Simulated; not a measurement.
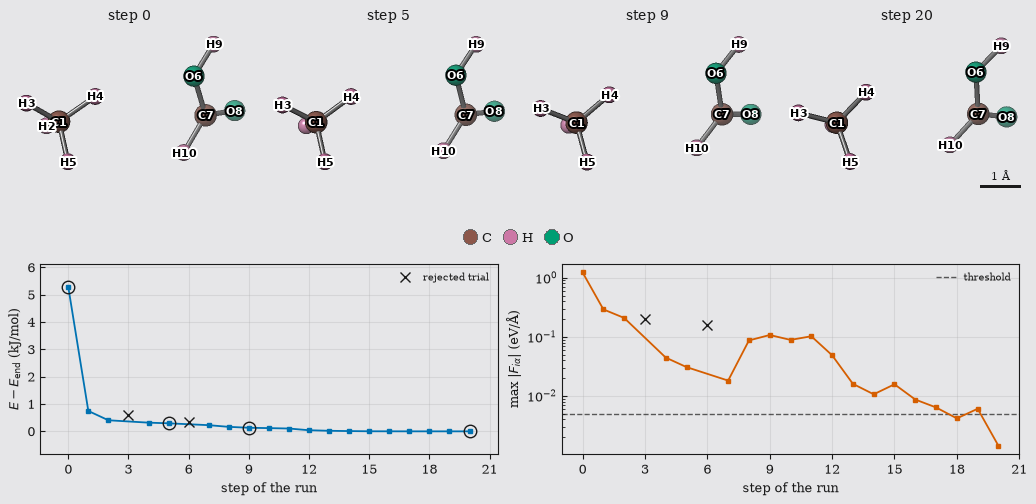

Frames of a relaxation of C2H6O2, marked on the history of the run. A ball-and-stick model, seen from a free direction.

Computed with RKS PBE0-D4/def2-TZVP. Settings: force threshold 0.005 eV/Å; at most 200 steps.

Q: Describe the path.

A: After 18 accepted moves (20 points after the start) the energy has fallen by 5.29 kJ/mol. Largest force component: 1.2 eV/Å at the start, 0.0014 eV/Å at the end. The line search rejected the trial steps at points 3, 6 of the run, counted from 0. The largest move after the best rigid fit is that of H10, 0.33 Å. By element the largest moves are H 0.33 Å, O 0.20 Å, C 0.12 Å. Some distances before and after: C7–H10 1.121 → 1.099 Å, C1–H2 1.106 → 1.090 Å, O6–C7 1.352 → 1.336 Å, O6–H9 0.984 → 0.969 Å. Cost: 12 s on 4 threads of AMD EPYC 9R45 96-Core, on a shared host. From step 0 to 5: H4 moves most (0.11 Å), energy −4.99 kJ/mol. From step 5 to 9: H10 moves most (0.17 Å), energy −0.16 kJ/mol. From step 9 to 20: H10 moves most (0.16 Å), energy −0.13 kJ/mol.

```csv
step,"E − E(0), kJ/mol","largest force component, eV/Å",note
0,0.00,1.2319,
1,-4.54,0.2914,
2,-4.88,0.2087,
3,-4.69,0.1966,rejected
4,-4.97,0.0444,
5,-4.99,0.0306,
6,-4.96,0.1555,rejected
7,-5.06,0.0181,
8,-5.12,0.0868,
9,-5.16,0.1073,
10,-5.17,0.0886,
11,-5.19,0.1022,
12,-5.25,0.0487,
13,-5.27,0.0160,
14,-5.28,0.0106,
15,-5.29,0.0157,
16,-5.29,0.0087,
17,-5.29,0.0064,
18,-5.29,0.0041,
19,-5.29,0.0060,
20,-5.29,0.0014,
```

Limits of the set-up: the start holds two separate molecules, 2.6 Å apart at their closest, whose relative position is a soft coordinate.
